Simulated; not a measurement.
# Geometry relaxation, with input and output: RaI₄ (part 2 of 2)

Continued. System: RaI₄ (slab, 5 atoms in the cell). Method: DFT r2SCAN, scalar-relativistic, plane waves, PAW, no spin polarisation; cutoff 600 eV, 6×6×1 k-mesh, Gaussian smearing of 0.05 eV. It belongs to a series of runs on one base structure; here: (0 0 1) slab, atoms relaxed.

Geometry of the input (Å; fractional positions):
```
5.3474  0.0000  0.0000
-2.6737  4.6310  0.0000
0.0000  0.0000  30.9088
I  0.3333  0.6667  0.2426
I  0.6667  0.3333  0.4425
Ra 0.0000  0.0000  0.5000
I  0.3333  0.6667  0.5575
I  0.6667  0.3333  0.7574
```

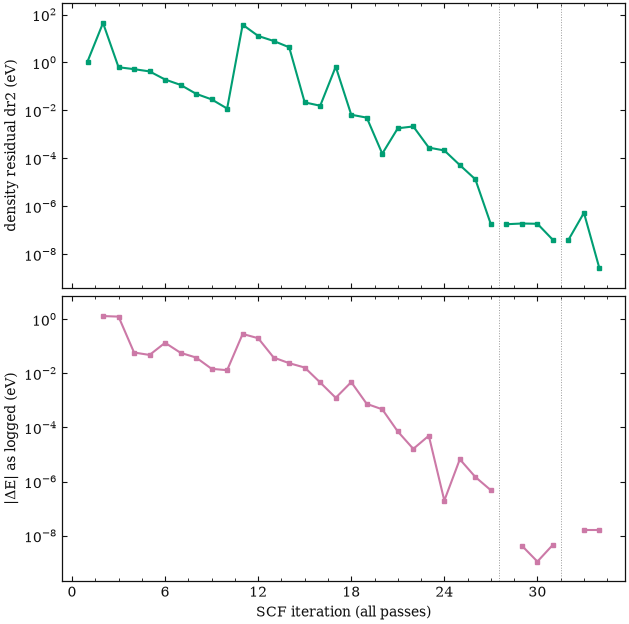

**Figure 1.** Convergence of the self-consistent field: density residual dr2 and size of the energy change against the SCF iteration. Dotted lines part the SCF passes that the log prints in full.

```
WARN: The output density's exchange-correlation potential varies sharply where the density is thin. Do not read a vacuum level from v_tot or v_xc, or from such a field of the output density. On a cell that repeats whose density bears no net charge and no dipole along the vacuum's axis use v_es (v_loc + v_h of the components); under efield.dipole_correction with no amplitude use v_es + v_field, which holds any external_charges[].barrier, or the levels of the report's work_function block, which leave it out; under a non-zero efield.amplitude the vacuum is tilted and has no level; on a cell that repeats and bears such a dipole with no correction it is tilted too, and efield.dipole_correction with no amplitude gives each side of its ramp a level where efield: is served; in a cell that repeats whose density bears a net charge (total_charge, or a fill off its count) it is curved and has none; of a slab under crystal.periodic whose density bears no net charge use v_es, which has a level on each side, short of where the two are joined; of another it falls or rises all the way out and has none; of a slab beside external_charges read slab_vacuum_level instead, which it has where they leave it neutral. The grid or the basis barely resolves most such structure, and the values can differ between equally converged runs; as a rule a tighter scf.convergence.dr2_threshold does not remove it. Where the density itself ripples (under the LDA too) a higher basis.ecutwfc lessens it. The files hold the spikes' plane waves up to the density's cutoff. Files: v_tot_of_output_density and the like, and their columns of v_z.tsv (output.write_potential); v_xc_of_output_density and the like, and their columns of v_comp_z.tsv (output.write_potential_components). Measured: with its Gaussian average of σ = 0.25 Å subtracted twice, the exchange-correlation potential is over 0.1 eV at 40186 of the grid points where the equally averaged density (valence and model cores) is under 1e-3 e/Å³, and 3.32 eV at the most among them, at an averaged density of 9.4e-5 e/Å³. The input density's (outcome.potential() and, of a run that writes arrays, v_tot and v_xc) is over 0.1 eV, so measured, at 40153 points of its own thin density, 3.33 eV at the most. See output.write_potential in the manual, Limitations
SCF converged after 3 iterations
Free energy (F): -45482.331088 eV
Harris-Foulkes:  -45482.331088 eV  (|F-HF|=1.76e-9)
Internal energy: -45482.273760 eV  (E = F + TS)
E sigma→0 (E₀):  -45482.302424 eV
Entropy (-TS):   -0.057327 eV (-11.465 meV/atom)
Fermi energy:    -3.870613 eV
Dipole field:    D = -0.000015 V/Å  (p = -0.000065 e·Å, saw-weighted, corrected)
Work function:   Φ+ = 7.3925 eV   Φ− = 7.3920 eV
Levels:          The Fermi level and band energies are counted from a zero that moves with the ramp; work functions are not
--- Per-component energies (eV) ---
  E_band       = -2943.937105
  E_kinetic    = 1073.774578
  E_local      = -45888.219634  (includes V_loc(G=0)·N_el)
  E_nonlocal   = 118.814229
  E_hartree    = 22305.084911
  E_xc         = -1064.549729
  E_vxc        = -773.257749  (∫ρ·V_xc dr)
  E_paw        = -30803.160606  (= ΣΔE_a)
  E_vpaw       = -2134.524171  (= ΣTr[D̂ρ^β])
  E_aug_tail   = 0.000212  (compensation charges beyond the density's cutoff)
  E_vtau       = 49.302792  (kinetic-family band-sum trace: ∫τ·v_τ [+ j·A + Jᵃ·Aᵃ] dr)
  E_efield     = 0.000000  (sawtooth field / dipole correction)
  E_vefield    = 0.000000  (∫n·V_field dr)
  E_ewald      = 8775.314117
  E_core_change = 0.668162  (= ΣΔE_core)
  E_smearing   = -0.057327  (= −TS)
  E_closure    = 0.000000  (closes the sum)
  Σ components = -45482.331088   (vs F -45482.331088, Δ=0.00e0)
--- Forces (eV/Å), atoms counted from 1 ---
  atom   1  I      0.00000000     0.00000000     0.00365426
  atom   2  I      0.00000000     0.00000000     0.00648301
  atom   3  Ra     0.00000000     0.00000000     0.00000078
  atom   4  I      0.00000000    -0.00000000    -0.00648392
  atom   5  I     -0.00000000    -0.00000000    -0.00365422
  max |Σ_I F_I| component: 8.80e-8 eV/Å
--- Band table (eV; the first three rows and the last of 7) ---
  k-point 0: bands = ["-67.2373", "-67.2307", "-67.2307", "-67.2176", "-67.2176", "-48.1311", "-48.1311", "-48.1311", "-48.1311", "-48.0670", "-48.0670", "-48.0670", "-48.0670", "-48.0456", "-48.0456", "-47.5194", "-47.5194", "-47.5194", "-47.5194", "-47.5097", "-47.5097", "-47.5096", "-47.5096", "-47.5052", "-47.5052", "-32.6907", "-15.0141", "-14.6923", "-14.6330", "-14.6330", "-13.9930", "-13.9930", "-13.5229", "-4.9386", "-4.7006", "-4.7006", "-4.0381", "-4.0381", "-4.0165", "-3.9797", "-3.9693", "-3.7990", "-3.7990", "-3.7990", "-3.7990", "0.9992", "1.6891", "1.6891", "2.3878", "2.4484", "2.6800", "2.7595", "3.4592"]
  k-point 1: bands = ["-67.2373", "-67.2307", "-67.2307", "-67.2176", "-67.2176", "-48.1311", "-48.1311", "-48.1311", "-48.1311", "-48.0670", "-48.0670", "-48.0670", "-48.0670", "-48.0456", "-48.0456", "-47.5194", "-47.5194", "-47.5194", "-47.5194", "-47.5097", "-47.5097", "-47.5097", "-47.5096", "-47.5052", "-47.5052", "-32.6899", "-14.9576", "-14.8469", "-14.6255", "-14.6255", "-14.0039", "-13.8208", "-13.6063", "-4.8996", "-4.7149", "-4.6499", "-4.2162", "-4.0927", "-3.9688", "-3.9602", "-3.9356", "-3.9150", "-3.9145", "-3.8242", "-3.8242", "1.3090", "1.6312", "1.9427", "2.3375", "2.4748", "3.0094", "3.0379", "3.4462"]
  k-point 2: bands = ["-67.2373", "-67.2307", "-67.2307", "-67.2176", "-67.2176", "-48.1311", "-48.1311", "-48.1311", "-48.1311", "-48.0670", "-48.0670", "-48.0670", "-48.0670", "-48.0456", "-48.0456", "-47.5194", "-47.5194", "-47.5194", "-47.5194", "-47.5097", "-47.5097", "-47.5097", "-47.5096", "-47.5052", "-47.5052", "-32.6883", "-15.0944", "-14.7460", "-14.6105", "-14.6105", "-14.0255", "-13.9117", "-13.4954", "-5.0165", "-4.6190", "-4.5533", "-4.2958", "-4.1900", "-4.1291", "-4.1289", "-3.9781", "-3.9216", "-3.9209", "-3.8734", "-3.8734", "1.1314", "2.3308", "2.5122", "2.5698", "2.8829", "3.5169", "3.6807", "3.7077"]
  k-point 6: bands = ["-67.2373", "-67.2307", "-67.2307", "-67.2176", "-67.2176", "-48.1311", "-48.1311", "-48.1311", "-48.1311", "-48.0670", "-48.0670", "-48.0670", "-48.0670", "-48.0456", "-48.0456", "-47.5194", "-47.5194", "-47.5194", "-47.5194", "-47.5097", "-47.5097", "-47.5097", "-47.5096", "-47.5052", "-47.5052", "-32.6871", "-14.9734", "-14.9734", "-14.5991", "-14.5991", "-14.0820", "-13.6364", "-13.6364", "-4.9283", "-4.6036", "-4.6036", "-4.2382", "-4.2382", "-4.1681", "-4.1017", "-4.1015", "-4.1014", "-4.1014", "-3.8922", "-3.8922", "1.8574", "2.0120", "2.0120", "3.5355", "3.5355", "3.7668", "4.0428", "4.4572"]
--- Relaxed structure (2 steps of the walk, 2 accepted, 0 SCFs on fresh bases) ---
  F+E_penalty+E_count = -45482.33108752 eV   max|allowed force component| = 6.483e-3 eV/Å
  atoms:
    - { symbol: I, position: [0.3333333333333333, 0.6666666666666666, 0.2426491547] }
    - { symbol: I, position: [0.6666666666666666, 0.3333333333333333, 0.44246797139999994] }
    - { symbol: Ra, position: [0.0, 0.0, 0.5] }
    - { symbol: I, position: [0.3333333333333333, 0.6666666666666666, 0.5575320285999998] }
    - { symbol: I, position: [0.6666666666666666, 0.3333333333333333, 0.7573508452999999] }
```

### Trajectory as extended XYZ (Å, eV, eV/Å), 2 frames, from step=1 to step=2
```
5
Lattice="5.3474 0.0000 0.0000 -2.6737 4.6310 0.0000 0.0000 0.0000 30.9088" Properties=species:S:1:pos:R:3:forces:R:3 step=1 energy=-45482.33109
I     0.0000    3.0873    7.5000    0.0000   0.0000   0.0037
I     2.6737    1.5437   13.6762    0.0000   0.0000   0.0065
Ra    0.0000    0.0000   15.4544    0.0000   0.0000   0.0000
I     0.0000    3.0873   17.2327    0.0000   0.0000  -0.0065
I     2.6737    1.5437   23.4088    0.0000   0.0000  -0.0037
5
Lattice="5.3474 0.0000 0.0000 -2.6737 4.6310 0.0000 0.0000 0.0000 30.9088" Properties=species:S:1:pos:R:3:forces:R:3 step=2 energy=-45482.33109
I     0.0000    3.0873    7.5000    0.0000   0.0000   0.0037
I     2.6737    1.5437   13.6762    0.0000   0.0000   0.0065
Ra    0.0000    0.0000   15.4544    0.0000   0.0000   0.0000
I     0.0000    3.0873   17.2327    0.0000   0.0000  -0.0065
I     2.6737    1.5437   23.4088    0.0000   0.0000  -0.0037
```

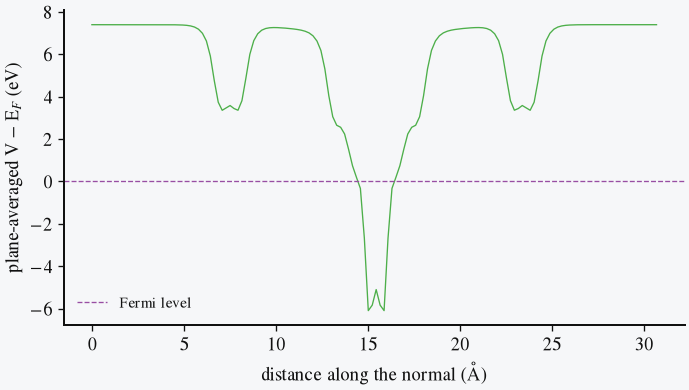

**Figure 2.** Plane average of the electrostatic potential energy of an electron across the cell, from the Fermi level. The vacuum level lies 7.39 eV above the Fermi level.

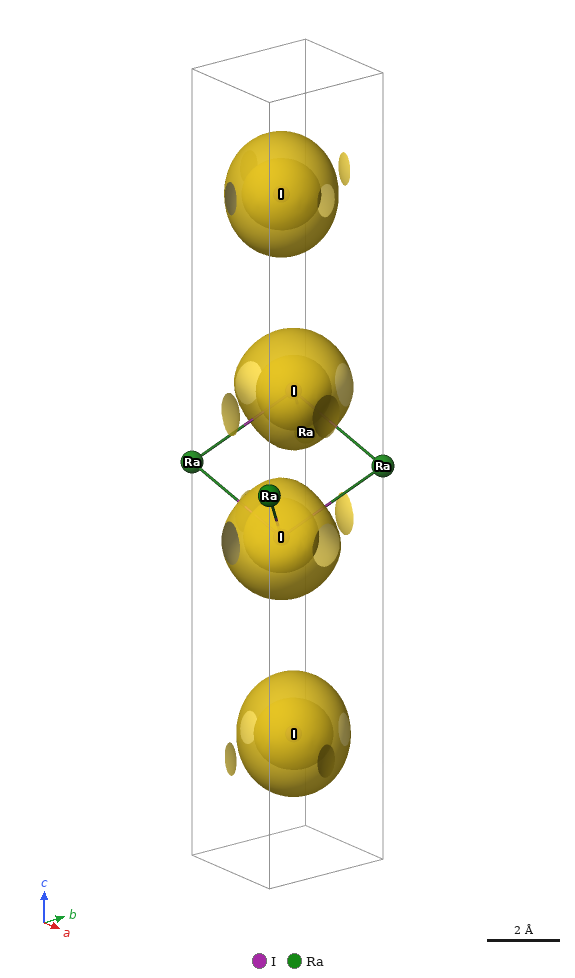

**Figure 3.** Isosurface of the ELF at 0.7 (yellow), seen slightly off an axis. Only the valence region is drawn (cores and ρ < 0.01 e/Å³ removed). Sticks mark near contacts. Counts are for one cell; the picture repeats the cell along the surface. Along the contacts the grid gives the following. Ra–I (3.56 Å): the ELF peaks at about 0.75 in the valence shell of I, 1.3 Å from its nucleus, and drops to about 0.10 between the two atoms; no shared pair; the contact is polar. In a PAW calculation such maps are meaningful between the atoms, not at the nuclei.

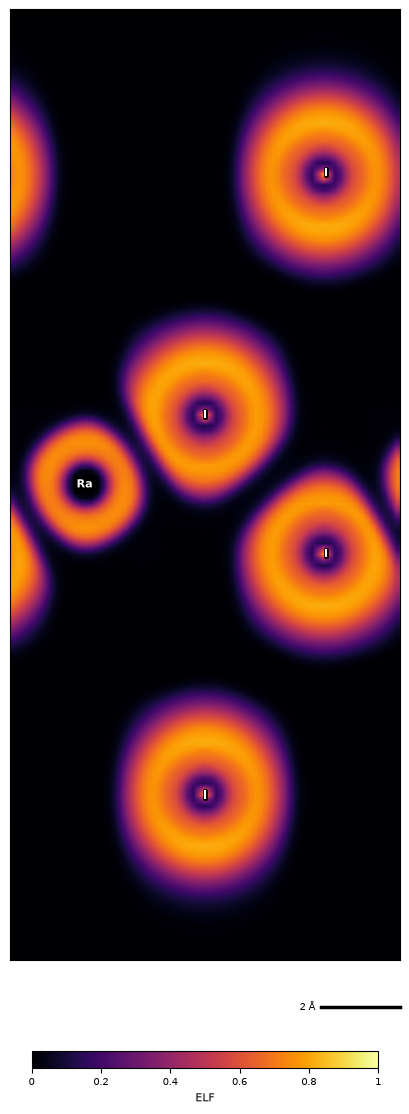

**Figure 4.** Electron localisation function on the (110) plane of the calculation cell, a cut from vacuum to vacuum. The plane passes through I and Ra nuclei. Ra–I (3.56 Å): the ELF peaks at about 0.75 in the valence shell of I, 1.3 Å from its nucleus, and drops to about 0.10 between the two atoms; a polar contact without a shared pair, in a metal. The strong features right at Ra lie inside the PAW spheres (semicore, d or f shells) and say nothing about bonding.

### Results in brief

```tsv
quantity	value
outcome	converged
electrons treated	88
free energy	−45482.3311 eV
work function, top face	7.39 eV
work function, bottom face	7.39 eV
Fermi energy	−3.871 eV
gap on the k-point mesh	none (metallic)
final volume	765.41 Å³
work function (upper face)	7.39 eV
largest force (length of the vector) at the end	0.006 eV/Å
wall time	3.3 min (CPU time 6.4 min)
peak memory	4.7 GiB
```

### Remarks

Warnings of the run: the exchange-correlation potential is rough where the density is thin. Spin–orbit coupling is left out, which matters for Ra.

Hardware: 2 threads of Intel Xeon Platinum 8259CL (Skylake/Cascade Lake). The host was shared with other jobs. The program was a development build.
